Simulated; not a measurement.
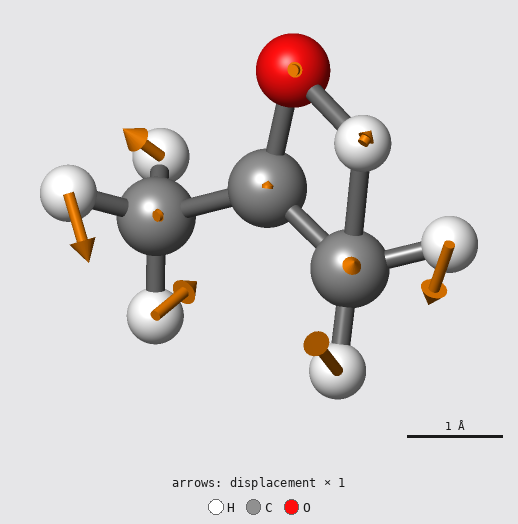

This is a constrained relaxation of C3H6O. The starting structure is drawn; orange arrows show the displacements, at their true length. The two geometries are superimposed by the best rigid fit.

The picture is a ball-and-stick view, seen at a tilt.

The reaction that was planned forms H1–O5 and breaks H1–C2 (atoms numbered from 1 in input order).

Method: RKS PBE0-D4/def2-SVP.

Input file:
```yaml
crystal:
  periodic: [false, false, false]
  atoms:
    - {symbol: H, position_ang: [-0.069600, 1.433300, -1.027800]}
    - {symbol: C, position_ang: [0.892100, 0.914700, -0.134700]}
    - {symbol: C, position_ang: [-0.180600, 0.088700, -0.245200]}
    - {symbol: C, position_ang: [-0.573300, -1.080200, 0.582300]}
    - {symbol: O, position_ang: [-0.977600, 0.560100, -1.198400]}
    - {symbol: H, position_ang: [1.594600, 0.832900, 0.688500]}
    - {symbol: H, position_ang: [1.368000, 1.374700, -1.001400]}
    - {symbol: H, position_ang: [0.235800, -1.373100, 1.244700]}
    - {symbol: H, position_ang: [-1.459500, -0.843500, 1.169500]}
    - {symbol: H, position_ang: [-0.829900, -1.907600, -0.077600]}
basis:
  gaussian: {orbitals: def2-SVP}
hamiltonian: {xc: pbe0, dispersion: d4}
relax: {f_tol: 0.08, max_steps: 120, escape_saddle: false, constraints: [{distance: [0, 4]}, {distance: [0, 1]}]}
```

**Atoms of which element are displaced furthest, and by how much?**

Hydrogen: up to 0.98 Å, against 0.21 Å for carbon.

**What happened in the run?**

The largest move after the best rigid fit is that of H6, 0.98 Å. By element the largest moves are H 0.98 Å, C 0.21 Å, O 0.14 Å. Some distances before and after: C2–C3 1.358 → 1.477 Å, C3–O5 1.329 → 1.246 Å, C2–H6 1.085 → 1.101 Å. Bond angles that change, for instance: C3–C2–H7 122.4° → 111.4°, C3–C2–H6 121.8° → 116.5°, H1–O5–C3 73.7° → 78.1°. Among other motions, groups turn about C3–C4 by about 45°. The optimiser took 20 steps. The run took about 50 core-seconds on a shared host.
